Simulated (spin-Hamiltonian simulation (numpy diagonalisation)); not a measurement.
# V²⁺: resonance fields against angle

Each point is a computed resonance of V²⁺ at 9.5 GHz for one direction of the field in the xy plane; larger points absorb more strongly. Spin S = 3/2; g = 1.9587, 1.9597 and 1.9600 along x, y and z; D = 278 MHz; E = 27.8 MHz. Nuclei are left out.

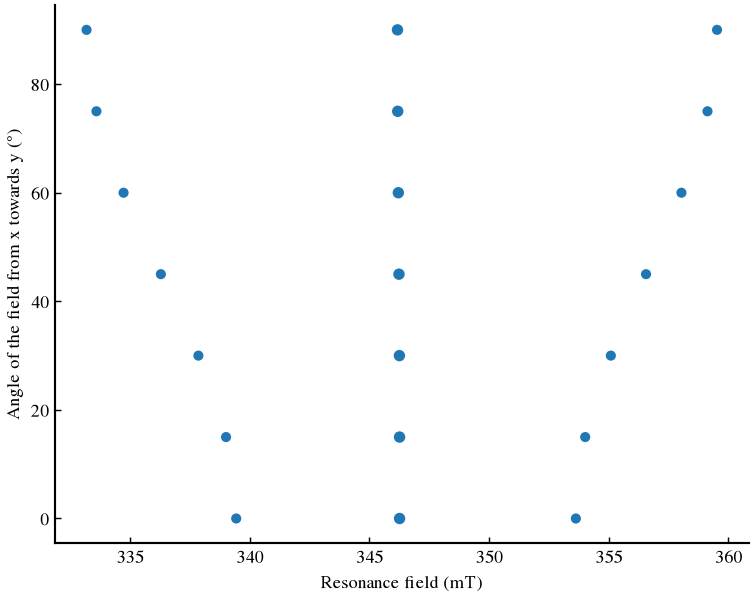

A spin of 3/2 has three allowed transitions in a strong field. With the field along x the lines run from 339.4 to 353.6 mT.
